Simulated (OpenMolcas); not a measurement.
# AlF2 (SMILES [F][Al][F]): levels of theory compared

Aim: a comparison of 6 runs (UHF/STO-3G, UHF/3-21G, UHF/def2-SVP, UTM/pcseg-0, UB3LYP/6-31G*, ROMP2/MINI) of AlF2. 

Program for the calculation: OpenMolcas 26.06.

## 1. The system as given

AlF2: 3 atoms, total charge 0, spin state doublet. SMILES: `[F][Al][F]`. The coordinates come from a PBE0-D4/def2-TZVP relaxation.

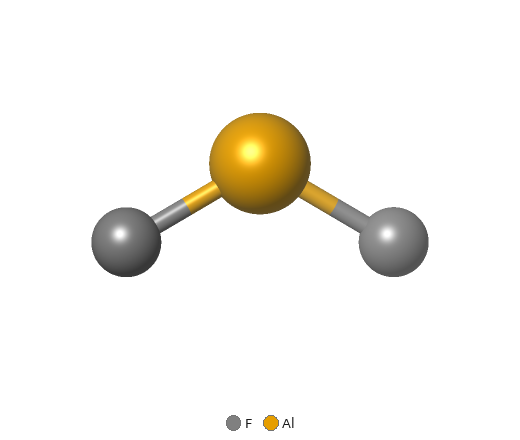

Viewed from a chosen angle; fluorine grey, aluminium amber.

## 2. Energy and gradient at UHF/STO-3G (run 1)

The input, calc.inp:

```
* AlF2 Hartree-Fock
>>> EXPORT MOLCAS_PRINT=2

&GATEWAY
 BasLib=$CurrDir
 Coord
 3
 angstrom
 F        0.533000      -1.361200       0.136400
 Al       0.388700       0.275400       0.245200
 F       -0.932500       1.021000      -0.394800
 Basis=STO-3G
 Group=NoSym

&SEWARD

&SCF
 UHF
 Spin=2
 Thresholds=1e-10 1e-07 1e-07 1e-05
 PrOrbitals=1 2

&ALASKA
```

The basis set STO-3G is read from a file made from the Basis Set Exchange's data (not shown).

Run with:

```sh
export MOLCAS_MEM=1860
pymolcas calc.inp > calc.log
```

The log of the run:

```text
--- Start Module: gateway ---
[...]
--- Stop Module: gateway /rc=_RC_ALL_IS_WELL_ ---
[...]
      Basis functions           19
[...]
--- Start Module: scf ---
[...]
       Convergence after  13 Iterations
[...]
::    Total SCF energy                               -435.1027854478
[...]
      Total spin, S                                     0.5042316202
[...]
      Total electronic charge=   31.000000
      Total            charge=   -0.000000
[...]
      Dipole Moment (debye):
      Origin of the operator (angstrom)=    0.0446    0.0149    0.0263
                   X=  1.4873E+00               Y=  1.1260E+00               Z=  9.4631E-01           Total=  2.0918E+00
      Quadrupole Moment (debye*angstrom):
[...]
--- Stop Module: scf /rc=_RC_ALL_IS_WELL_ ---
--- Start Module: alaska ---
[...]
 *              Molecular gradients               *
 **************************************************
  Irreducible representation: a
 ------------------------------------------------------------------------------------------
                              X                       Y                       Z
 ------------------------------------------------------------------------------------------
  F1                1.16051240542983E-02   -1.43670687218194E-02    4.72328350627221E-03
  AL2              -3.77990082771618E-03   -2.85535280792271E-03   -2.40422833894893E-03
  F3               -7.82522322658252E-03    1.72224215297501E-02   -2.31905516732311E-03
 ------------------------------------------------------------------------------------------
--- Stop Module: alaska /rc=_RC_ALL_IS_WELL_ ---
[...]
```

Run time: 1.6 s. Hardware: 1 thread of Arm Neoverse V2, shared host; peak memory 0.37 GiB.

## 3. Energy and gradient at UHF/3-21G (run 2)

The input, input.xyz:

```xyz
3

F      0.533000    -1.361200     0.136400
Al     0.388700     0.275400     0.245200
F     -0.932500     1.021000    -0.394800
```

The input, calc.inp:

```
>>> EXPORT MOLCAS_PRINT=2
&GATEWAY
BasLib=$CurrDir
Coord=input.xyz
Basis=3-21G
Group=NoSym
&SEWARD
&SCF
UHF
Spin=2
Thresholds=1e-10 1e-07 1e-07 1e-05
PrOrbitals=1 1
&ALASKA
```

The basis set 3-21G is read from a file made from the Basis Set Exchange's data (not shown).

Run with:

```sh
export MOLCAS_MEM=1860
pymolcas calc.inp > calc.log
```

The log of the run:

```text
--- Start Module: gateway ---
[...]
--- Stop Module: gateway /rc=_RC_ALL_IS_WELL_ ---
[...]
      Basis functions           31
[...]
--- Start Module: scf ---
[...]
       Convergence after  13 Iterations
[...]
::    Total SCF energy                               -438.5061444938
[...]
      Total spin, S                                     0.5010825329
[...]
      Total electronic charge=   31.000000
      Total            charge=   -0.000000
[...]
      Dipole Moment (debye):
      Origin of the operator (angstrom)=    0.0446    0.0149    0.0263
                   X=  1.7023E+00               Y=  1.2888E+00               Z=  1.0831E+00           Total=  2.3942E+00
      Quadrupole Moment (debye*angstrom):
[...]
--- Stop Module: scf /rc=_RC_ALL_IS_WELL_ ---
--- Start Module: alaska ---
[...]
 *              Molecular gradients               *
 **************************************************
  Irreducible representation: a
 ------------------------------------------------------------------------------------------
                              X                       Y                       Z
 ------------------------------------------------------------------------------------------
  F1                5.26705123141857E-03    2.02984254518057E-03    3.12619505308759E-03
  AL2              -8.89586398514020E-03   -6.72808597041286E-03   -5.65919932611259E-03
  F3                3.62881275372118E-03    4.69824342523317E-03    2.53300427302694E-03
 ------------------------------------------------------------------------------------------
--- Stop Module: alaska /rc=_RC_ALL_IS_WELL_ ---
[...]
```

It took 1.7 s on 1 thread of Arm Neoverse V2, shared host; peak memory 0.37 GiB.

## 4. Energy and gradient at UHF/def2-SVP (run 3)

The input, calc.input:

```
&GATEWAY
  BasLib=$CurrDir
  Coord
  3
  angstrom
  F        0.533000      -1.361200       0.136400
  Al       0.388700       0.275400       0.245200
  F       -0.932500       1.021000      -0.394800
  Basis=def2-SVP
  Group=NoSym

&SEWARD

&SCF
  UHF
  Spin=2
  Thresholds=1e-10 1e-07 1e-07 1e-05
  PrOrbitals=0

&ALASKA
```

The basis set def2-SVP is read from a file made from the Basis Set Exchange's data (not shown).

Run with:

```sh
export MOLCAS_MEM=1860
pymolcas calc.input > calc.log
```

The log of the run:

```text
--- Start Module: gateway ---
[...]
--- Stop Module: gateway /rc=_RC_ALL_IS_WELL_ ---
[...]
      Basis functions           46
[...]
--- Start Module: scf ---
[...]
       Convergence after  13 Iterations
[...]
::    Total SCF energy                               -440.6706025537
[...]
      Total spin, S                                     0.5006758188
[...]
      Total electronic charge=   31.000000
      Total            charge=   -0.000000
[...]
      Dipole Moment (debye):
      Origin of the operator (angstrom)=    0.0446    0.0149    0.0263
                   X=  1.5267E+00               Y=  1.1558E+00               Z=  9.7134E-01           Total=  2.1471E+00
      Quadrupole Moment (debye*angstrom):
[...]
--- Stop Module: scf /rc=_RC_ALL_IS_WELL_ ---
--- Start Module: alaska ---
[...]
 *              Molecular gradients               *
 **************************************************
  Irreducible representation: a
 ------------------------------------------------------------------------------------------
                              X                       Y                       Z
 ------------------------------------------------------------------------------------------
  F1                1.70249828213143E-03    6.75750751094384E-04    1.01275345319846E-03
  AL2              -2.89502489821203E-03   -2.18549446353489E-03   -1.84123465803676E-03
  F3                1.19252661608016E-03    1.50974371246093E-03    8.28481204838027E-04
 ------------------------------------------------------------------------------------------
--- Stop Module: alaska /rc=_RC_ALL_IS_WELL_ ---
[...]
```

Wall time 2.2 s (1 thread of Arm Neoverse V2, shared host); peak memory 0.38 GiB.

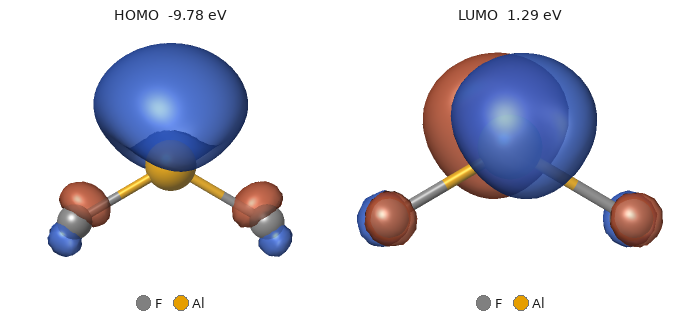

Frontier orbitals of this run, surfaces at ±0.2 Å^-3/2.

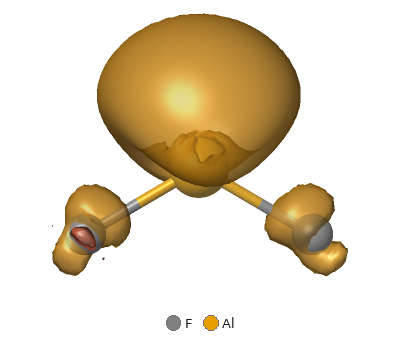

Spin density, surfaces at ±0.03 e/Å³.

Runs 4 to 5 aren't shown in full; the table further down has their settings and results.

## 5. The energy at ROMP2/MINI (Cholesky decomposition) (run 6)

The input, calc.input:

```
* AlF2 ROMP2
>>> EXPORT MOLCAS_PRINT=2

&GATEWAY
  BasLib
  $CurrDir
  Coord
  3
  angstrom
  F        0.533000      -1.361200       0.136400
  Al       0.388700       0.275400       0.245200
  F       -0.932500       1.021000      -0.394800
  Basis
  MINI
  Group
  NoSym

&SEWARD
  Low

&SCF
  UHF
  Spin
  2
  PrOrbitals
  1

&RASSCF
  FileOrb
  $Project.UnaOrb
  Spin
  2
  Nactel
  1 0 0
  Inactive
  15
  Ras2
  1
  OutOrbitals
  Canonical
  OrbListing
  NoCore

&CASPT2
  IPEA
  0.0
  Frozen
  7
```

The basis set MINI is read from a file made from the Basis Set Exchange's data (not shown).

Run with:

```sh
export MOLCAS_MEM=1860
pymolcas calc.input > calc.log
```

The log of the run:

```text
--- Start Module: gateway ---
[...]
--- Stop Module: gateway /rc=_RC_ALL_IS_WELL_ ---
[...]
      Basis functions           19
[...]
       Convergence after  11 Iterations
[...]
::    Total SCF energy                               -438.2622329598
[...]
      Total spin, S                                     0.5025807593
[...]
--- Start Module: rasscf ---
[...]
      Number of active orbitals                  1
[...]
      Spin quantum number                      0.5
[...]
      Active orbitals                            1
[...]
      Number of CSFs                             1
[...]
      Number of root(s) required                 1
[...]
      Convergence after  9 iterations
[...]
      printout of CI-coefficients larger than  0.05 for root  1
      energy=    -438.261187
      conf/sym  1     Coeff  Weight
             1  u   1.00000 1.00000
      Natural orbitals and occupation numbers for root  1
      sym 1:   1.000000
      ************************************************************************************************************************
      *                                                    Final results                                                     *
[...]
::    RASSCF root number  1 Total energy:   -438.26118721
[...]
      Total electronic charge=   31.000000
      Total            charge=   -0.000000
[...]
      Dipole Moment (debye):
      Origin of the operator (angstrom)=    0.0446    0.0149    0.0263
                   X=  1.3724E+00               Y=  1.0391E+00               Z=  8.7321E-01           Total=  1.9302E+00
      Quadrupole Moment (debye*angstrom):
[...]
--- Stop Module: rasscf /rc=_RC_ALL_IS_WELL_ ---
--- Start Module: caspt2 ---
[...]
      E2 (Variational):          -0.0431444168
      Total energy:            -438.3043316232
[...]
      Reference weight:           0.96980
[...]
::    CASPT2 Root  1     Total energy:   -438.30433162
[...]
```

Wall time 2.1 s (1 thread of Arm Neoverse V2, shared host).

## 6. The series

| run | level | integral approximation | task | SCF convergence threshold | energy (Eh) | dipole moment (D) | HOMO energy (eV) | LUMO energy (eV) | wall time |
| --- | --- | --- | --- | --- | --- | --- | --- | --- | --- |
| 1 | UHF/STO-3G | none | gradient | 1e-10 | -435.102785 | 2.09 | -5.00 | 7.41 | 1.6 s |
| 2 | UHF/3-21G | none | gradient | 1e-10 | -438.506144 | 2.39 | -9.52 | 0.16 | 1.7 s |
| 3 | UHF/def2-SVP | none | gradient | 1e-10 | -440.670603 | 2.15 | -9.78 | 0.14 | 2.2 s |
| 4 | UTM/pcseg-0 (Cholesky decomposition, C-PCM chloroform) | CD high | energy | – | -441.208713 | 2.18 | -3.81 | -2.06 | 2.9 s |
| 5 | UB3LYP/6-31G* (Cartesian functions) | none | gradient | 1e-10 | -442.213160 | 1.71 | -6.55 | -3.58 | 8.4 s |
| 6 | ROMP2/MINI (Cholesky decomposition) | CD low | energy | – | -438.304332 | – | – | – | 2.1 s |

## 7. What came out

| quantity | value |
| --- | --- |
| run 6: total energy | -438.30433 Eh |

**Reading.** Among the runs that give it from their own density at one geometry, the dipole moment runs from 1.71 D (UB3LYP/6-31G*) to 2.39 D (UHF/3-21G). The two ends differ in method and basis. Totals of different functionals can't be ranked against each other. In runs 1, 6 the basis is minimal, so dipoles, gaps and forces are rough. All runs together took 19 s, the longest 8.4 s.
